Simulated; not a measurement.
# interstitial Li in Si: molecular dynamics, part 2 of 3

The plan is to see whether the interstitial stays in its void or moves on. The start is relaxed first. Runs: 200 steps of 1 fs at constant energy, with velocities drawn for 1800 K; 300 steps of 1 fs under a Nosé-Hoover thermostat at 1260 K. The host cell (diamond) has 16 atoms, cell charge +1; the extra atom is the last.

DFT LDA, plane waves, PAW, scalar-relativistic, no spin polarisation.

### Step 6. Frames from the trajectory

Extended XYZ, with forces in eV/Å:

```xyz
17
Lattice="0.000 5.430 5.430 5.430 0.000 5.430 5.430 5.430 0.000" Properties=species:S:1:pos:R:3:forces:R:3 pbc="T T T" time_fs=33.0 T=1069 dE=1.5136
Si   -0.146   -0.078    0.016    0.733    0.720   -0.030
Si    1.254    1.383    1.233    0.617   -0.447    0.641
Si    2.758    2.720    0.102    0.384   -0.496   -1.901
Si    3.973    4.195    1.495   -0.038   -1.232    0.169
Si    2.797    0.054    2.600   -0.300    0.688   -0.713
Si    4.129    1.359    4.025   -0.607    0.674    0.207
Si    5.377    2.834    2.695   -0.287   -0.038    0.632
Si    6.914    4.091    3.860    0.449   -0.853    1.107
Si   -0.072    2.584    2.710   -0.204    0.146   -0.505
Si    1.113    3.907    4.173    0.988    0.143   -0.290
Si    2.469    5.350    2.804    0.018    0.578    0.721
Si    4.153    6.512    3.955   -0.650    0.574    1.724
Si    2.783    2.845    5.480    0.217   -0.275   -0.524
Si    4.236    4.152    6.768   -0.151   -0.444    0.181
Si    5.697    5.311    5.403   -1.060    1.521    0.073
Si    6.880    7.072    6.957   -0.196   -1.640   -1.041
Li    8.069    5.440    5.576    0.087    0.383   -0.450
17
Lattice="0.000 5.430 5.430 5.430 0.000 5.430 5.430 5.430 0.000" Properties=species:S:1:pos:R:3:forces:R:3 pbc="T T T" time_fs=67.0 T=431 dE=2.8351
Si   -0.122   -0.027    0.062   -0.696   -0.617   -0.340
Si    1.336    1.336    1.179   -0.539    0.891   -0.020
Si    2.788    2.476   -0.298   -1.383    2.430    3.554
Si    3.875    4.172    1.642   -0.047   -0.188   -1.182
Si    2.841    0.204    2.422    0.333   -1.296    1.064
Si    4.016    1.547    3.993    1.237   -1.159   -0.162
Si    5.372    2.892    2.854    0.942    0.193   -1.325
Si    7.132    3.971    3.890   -1.268    1.669   -0.706
Si   -0.200    2.457    2.678    0.836    0.235    0.231
Si    1.114    3.777    4.213   -0.619    0.627   -0.278
Si    2.315    5.379    3.025    0.751    0.225   -0.876
Si    4.057    6.501    4.255    1.491   -1.494   -2.713
Si    2.875    2.880    5.413   -1.026   -0.060    1.006
Si    4.336    4.161    6.740   -0.219    0.037    0.151
Si    5.742    5.569    5.467   -0.393   -2.187   -0.800
Si    6.803    6.954    6.833    0.678    1.055    1.632
Li    8.211    5.594    5.206   -0.078   -0.360    0.765
17
Lattice="0.000 5.430 5.430 5.430 0.000 5.430 5.430 5.430 0.000" Properties=species:S:1:pos:R:3:forces:R:3 pbc="T T T" time_fs=100.0 T=726 dE=2.2242
Si   -0.216   -0.079   -0.011    0.593    0.191    0.700
Si    1.258    1.414    1.182    0.692   -1.519    0.279
Si    2.739    2.765    0.056   -0.715   -1.878   -3.137
Si    3.767    3.993    1.475    1.931    1.570    2.061
Si    2.918    0.087    2.519   -0.059    1.483   -0.527
Si    4.208    1.464    3.998   -0.809    0.550   -0.009
Si    5.510    2.984    2.665   -0.970   -0.514    0.632
Si    7.016    4.255    3.853    0.416   -1.323    0.568
Si   -0.079    2.425    2.714   -0.400    1.081   -0.364
Si    1.002    3.834    4.196    1.279    0.392   -0.103
Si    2.386    5.436    2.954    0.176   -1.567   -0.129
Si    4.127    6.435    4.026   -0.421    1.195    1.462
Si    2.713    2.836    5.544    0.845   -0.099   -0.956
Si    4.327    4.112    6.753   -0.540   -0.994    0.257
Si    5.720    5.326    5.365   -0.770    1.370    0.839
Si    6.871    6.978    6.980   -0.697   -0.664   -1.032
Li    8.260    5.531    5.603   -0.550    0.725   -0.541
17
Lattice="0.000 5.430 5.430 5.430 0.000 5.430 5.430 5.430 0.000" Properties=species:S:1:pos:R:3:forces:R:3 pbc="T T T" time_fs=133.0 T=1040 dE=1.5744
Si   -0.163   -0.077    0.087    0.599    0.438   -0.842
Si    1.354    1.181    1.268   -0.390    1.994   -0.333
Si    2.601    2.706   -0.159    0.789   -0.341    1.275
Si    3.995    4.124    1.521   -1.005   -1.399   -1.738
Si    2.932    0.252    2.546    0.417   -1.945    0.526
Si    4.216    1.510    4.029   -0.095    0.029    0.299
Si    5.461    2.933    2.695    1.193   -0.604    0.546
Si    6.992    4.224    3.916   -0.918    0.485   -0.102
Si    0.020    2.597    2.702    0.133   -0.955    0.284
Si    1.200    4.000    4.158   -0.368   -0.687    0.258
Si    2.550    5.199    2.816    0.336    2.616    0.611
Si    4.072    6.711    4.118   -0.400   -0.321   -0.548
Si    2.728    2.746    5.424   -0.571    0.101    0.021
Si    4.138    3.897    6.797    0.133    1.586    0.100
Si    5.435    5.354    5.455    0.580    0.215    0.019
Si    6.791    6.842    6.926   -0.903    0.002    0.171
Li    8.045    5.807    5.487    0.471   -1.217   -0.548
17
Lattice="0.000 5.430 5.430 5.430 0.000 5.430 5.430 5.430 0.000" Properties=species:S:1:pos:R:3:forces:R:3 pbc="T T T" time_fs=167.0 T=1094 dE=1.4613
Si    0.066    0.036    0.000   -0.369   -0.537    0.330
Si    1.428    1.392    1.351   -0.304   -1.525    0.898
Si    2.533    2.662   -0.090    1.179    1.081   -0.772
Si    4.041    3.928    1.261    0.712    0.599    1.195
Si    2.942    0.029    2.690   -1.125    0.962    0.124
Si    4.181    1.516    4.127    0.149   -0.525   -0.236
Si    5.554    2.768    2.783   -1.283   -0.264   -1.607
Si    6.764    4.193    3.961   -0.409    0.703    0.846
Si    0.092    2.593    2.773   -0.481    1.497   -0.598
Si    1.361    4.065    4.082    0.351    0.536   -0.470
Si    2.805    5.547    2.777   -1.300   -2.698   -1.625
Si    4.048    6.823    4.037    0.338    0.886    1.224
Si    2.603    2.638    5.411   -0.175    0.212    0.887
Si    4.006    3.986    6.804    0.742   -1.438   -0.108
Si    5.197    5.507    5.542    0.749   -1.195   -1.089
Si    6.640    6.646    6.861    1.218    1.145    0.239
Li    8.289    5.280    5.193    0.009    0.559    0.763
17
Lattice="0.000 5.430 5.430 5.430 0.000 5.430 5.430 5.430 0.000" Properties=species:S:1:pos:R:3:forces:R:3 pbc="T T T" time_fs=200.0 T=782 dE=2.1083
Si    0.230    0.012   -0.009   -0.312    0.184    0.536
Si    1.439    1.363    1.564   -0.111    0.804   -1.320
Si    2.581    2.879   -0.038   -0.073   -1.332    0.084
Si    4.257    3.890    1.275   -0.891    1.679   -1.883
Si    2.682   -0.047    2.876    0.721   -0.448   -0.491
Si    4.150    1.352    4.143   -0.247    0.403   -0.100
Si    5.365    2.626    2.607    1.313   -0.745    2.295
Si    6.471    4.236    4.099    1.863   -2.084   -1.589
Si    0.070    2.913    2.719    0.593   -1.716    0.686
Si    1.531    4.223    3.907   -0.262   -0.895    1.378
Si    2.883    5.360    2.498    1.092    1.101    1.678
Si    4.106    6.958    4.038   -0.859   -0.251   -0.165
Si    2.518    2.657    5.570    0.845    0.583   -2.117
Si    4.021    3.833    6.803   -1.016    2.166    0.078
Si    5.199    5.369    5.417   -1.103    1.492    1.529
Si    6.736    6.650    6.802   -1.344   -0.440    0.166
Li    8.369    5.516    5.594   -0.210   -0.500   -0.763
```

Reading of run 1. The temperature starts at 1800 K and averages 916 K in the second half, where it ranges from 669 to 1211 K; a mean near half the start is what vibrations about a minimum give, since they share energy equally between motion and strain. The total energy strays from its start by at most 0.26 meV/atom, 0.2 % of the mean kinetic energy, so a step of 1 fs is short enough over this time. No atom gets farther than 0.50 Å from its start, with the drift of the whole removed, against a typical distance of 2.3 Å between sites at the start. The interstitial Li17 strays up to 0.43 Å from where this run began and ends 0.29 Å from it (the host's drift taken out), so it has kept its site.

### Step 7. Run 2

300 steps of 1 fs under a Nosé-Hoover thermostat at 1260 K, starting from the last frame of an earlier run, with new velocities.

Contents of input.yaml:

```yaml
accuracy: low
crystal:
  lattice:
    - [0.0, 5.43, 5.43]
    - [5.43, 0.0, 5.43]
    - [5.43, 5.43, 0.0]
  atoms:
    - { symbol: Si, position: [-0.02094119, 0.01928284, 0.02316733] }
    - { symbol: Si, position: [0.13697276, 0.15108873, 0.11396799] }
    - { symbol: Si, position: [0.02395629, -0.03098671, 0.50629163] }
    - { symbol: Si, position: [0.0835446, 0.15125796, 0.63277772] }
    - { symbol: Si, position: [0.01347259, 0.51616019, -0.02219541] }
    - { symbol: Si, position: [0.12379657, 0.63916697, 0.12510366] }
    - { symbol: Si, position: [-0.01213995, 0.49231964, 0.49576428] }
    - { symbol: Si, position: [0.17167935, 0.58328433, 0.60844002] }
    - { symbol: Si, position: [0.5121577, -0.01143096, 0.02427178] }
    - { symbol: Si, position: [0.60764225, 0.11190864, 0.17007705] }
    - { symbol: Si, position: [0.45804351, 0.00192741, 0.52900608] }
    - { symbol: Si, position: [0.63447238, 0.10919329, 0.64693647] }
    - { symbol: Si, position: [0.52568478, 0.50009852, -0.03630002] }
    - { symbol: Si, position: [0.60910615, 0.64375667, 0.09673848] }
    - { symbol: Si, position: [0.51439871, 0.48316752, 0.47427814] }
    - { symbol: Si, position: [0.6184159, 0.63430951, 0.60620943] }
    - { symbol: Li, position: [0.25232247, 0.77781573, 0.76342666] }
total_charge: 1
basis:
  ecutwfc: 420.0
kpoints:
  mp_grid: { grid: [2, 2, 2] }
hamiltonian:
  xc: lda
  pseudopotentials: { kind: paw, paw: { folder: soft_1 } }
scf:
  occupations: { method: fermi_dirac, width: 0.05 }
  lower_state_search: "off"
md:
  timestep: 1
  n_steps: 300
  ensemble: nvt_nose_hoover
  temperature: 1260.0
  initial_velocities: maxwell_boltzmann
  seed: 777498
  nose_hoover: { tau: 50.0, chain_length: 1 }
```

On the command line:

```bash
$ dft run input.yaml --threads 1 --pin off --max-ram 3072MiB --backend cpu --events-out ev --progress --plain --runs-dir out
```

Standard output (excerpt; [...] marks lines left out):

```text
Warning: md: disabling space-group detection — thermal motion breaks the input geometry's symmetry, so no spatial operation reduces the k-mesh or symmetrises the density; time reversal is kept, so that k and −k are solved as one point where they differ and the mesh holds both, and exact [...]
Warning: <dir> the record states the generating functional pbe (its physics header spells it `PBE`), which answers neither for hamiltonian.xc's functional nor for the lda family's — results may be inconsistent (PPs are generated against a specific XC)
[...]
Warning: RAYON_NUM_THREADS=1 ignored (pool sized by the plan → 1); use --threads N
[...]
Pseudopotentials: kind: paw
[...]
md step     7: t =     7.00 fs  T =  1229.1 K  F+E_penalty+E_count = -9943.12586989 eV  E_kin = 2.542072 eV  conserved = -9940.58325115 eV  (2 SCF iters)
[...]
md step    14: t =    14.00 fs  T =  1031.2 K  F+E_penalty+E_count = -9942.71235150 eV  E_kin = 2.132754 eV  conserved = -9940.58186071 eV  (3 SCF iters)
[...]
md step    21: t =    21.00 fs  T =  1077.6 K  F+E_penalty+E_count = -9942.79197740 eV  E_kin = 2.228606 eV  conserved = -9940.58193131 eV  (3 SCF iters)
[...]
md step    26: t =    26.00 fs  T =  1272.9 K  F+E_penalty+E_count = -9943.17494112 eV  E_kin = 2.632544 eV  conserved = -9940.58273446 eV  (3 SCF iters)
md step    27: t =    27.00 fs  T =  1313.2 K  F+E_penalty+E_count = -9943.25348601 eV  E_kin = 2.715956 eV  conserved = -9940.58288064 eV  (3 SCF iters)
```

### Step 8. More of the same log: dynamics from the last frame of the run before

The log, continued (excerpt; [...] marks lines left out):

```text
md step    28: t =    28.00 fs  T =  1350.8 K  F+E_penalty+E_count = -9943.32628175 eV  E_kin = 2.793690 eV  conserved = -9940.58301298 eV  (3 SCF iters)
[...]
md step    43: t =    43.00 fs  T =  1173.9 K  F+E_penalty+E_count = -9942.91248407 eV  E_kin = 2.427836 eV  conserved = -9940.58214283 eV  (3 SCF iters)
[...]
  atom   5  Si     0.37867721    -1.03915558    -1.13782249
  atom   6  Si     0.16380199    -0.71984899    -0.56762074
  atom   7  Si     0.08040357     0.62318019    -0.93840829
  atom   8  Si     0.62911662     1.76853375     0.78634327
[...]
--- Band table (eV; the first three rows and the last of 8) ---
[...]
--- MD trajectory: 300 steps, t = 0.0 → 300.0 fs ---
  final state: T = 1041.4 K   F+E_penalty+E_count = -9942.68838410 eV   E_kin = 2.153744 eV
  conserved energy: peak-to-peak 3.127e-3 eV (1.839e-4 eV/atom) over 300.0 fs
```

Run time: 15 min. Hardware: 1 thread of Arm Neoverse V2, shared host; peak memory 0.53 GiB.

### Step 9. Frames and traces

One step in 16; energies are changes from step 0; msd is the mean square displacement from the start, the centre of mass held:

```csv
time (fs),T (K),potential energy change (meV/atom),conserved energy change (meV/atom),msd Li (Å²),msd Si (Å²)
0.0,1260,0.0,0.00,0.000,0.000
16.0,1007,31.2,0.09,0.043,0.023
32.0,1452,-19.2,-0.01,0.220,0.060
48.0,1001,38.0,0.11,0.556,0.100
64.0,1107,30.1,0.02,0.824,0.124
80.0,1052,45.8,0.06,0.558,0.152
96.0,1136,50.4,0.09,0.116,0.186
112.0,1387,37.5,0.06,0.105,0.213
128.0,1373,57.4,0.10,0.046,0.237
144.0,1188,93.5,0.14,0.174,0.242
160.0,1638,52.7,0.05,0.054,0.227
176.0,1553,70.5,0.08,0.163,0.213
192.0,1359,93.7,0.13,0.182,0.203
208.0,1436,79.5,0.13,0.071,0.185
224.0,1514,59.9,0.11,0.201,0.155
240.0,1342,63.7,0.10,0.051,0.130
256.0,1322,49.3,0.08,0.141,0.102
272.0,1405,18.2,0.04,0.365,0.083
288.0,1165,27.2,0.05,0.525,0.086
300.0,1041,29.5,0.06,0.327,0.094
```

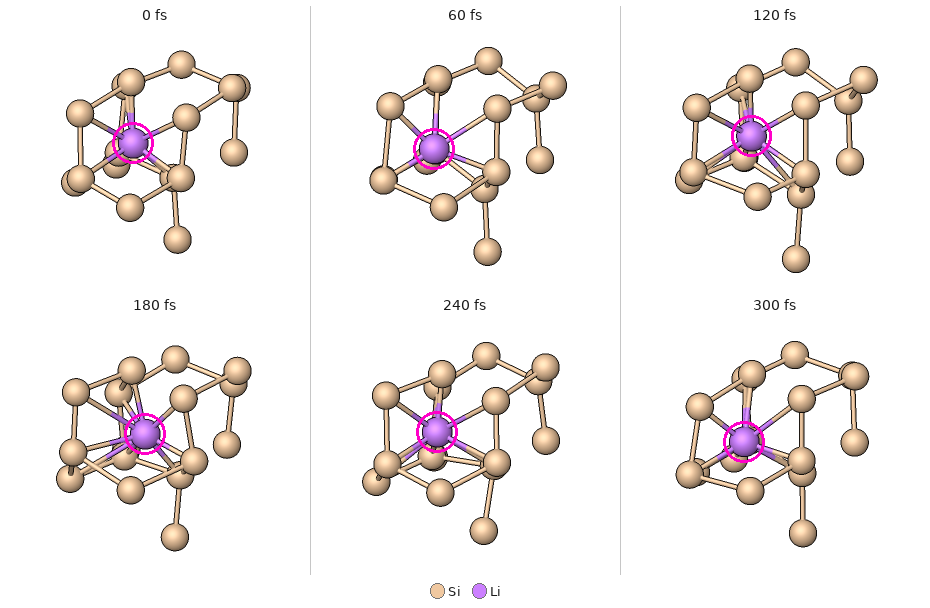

Six frames of the run, seen from a free direction. Each atom of the cell is drawn once, at one copy chosen for all pictures, so bonds across the cell's faces may be missing. Atoms are followed across the cell's faces. Sticks are the contacts of the first frame, kept unless stretched by 40 %.

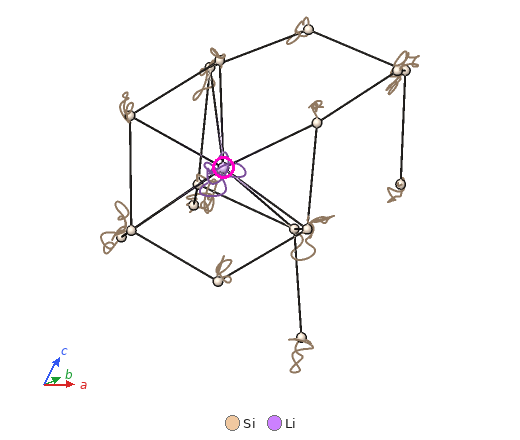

The track of every atom over the whole run, drawn from its starting place (pale balls).

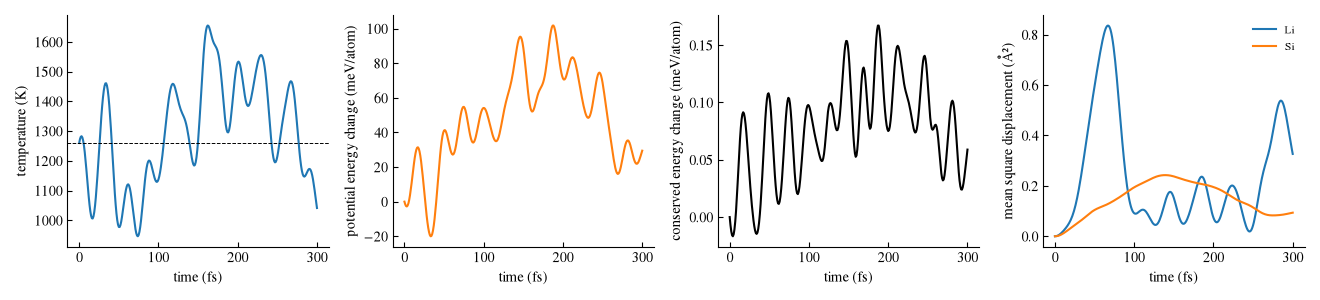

Traces against time; each panel has its own scale. The dashed line is the set temperature.

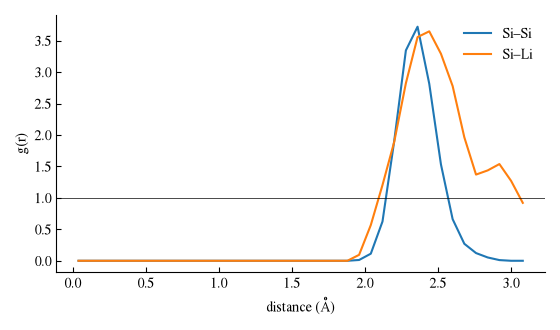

Pair distribution functions over the second half of the run, in bins of 0.08 Å, lightly smoothed, out to 3.1 Å.

First peaks of g(r) (not always the tallest), and, where a minimum follows, the mean number of second-named atoms round a first-named one up to the next minimum:

```csv
pair,peak (Å),height,minimum (Å),neighbours
Si–Si,2.36,3.7,-,-
Si–Li,2.44,3.6,-,-
```

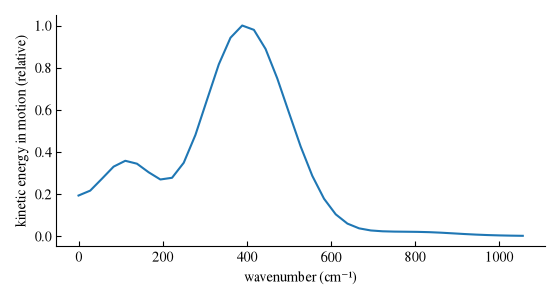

Power spectrum of the mass-weighted velocities; a run of 300 fs resolves no finer than about 220 cm⁻¹.

Maxima of the velocity power spectrum (cm⁻¹, relative height; resolution about 220 cm⁻¹): 110 (36), 390 (100).

(Continued in part 3 of 3.)
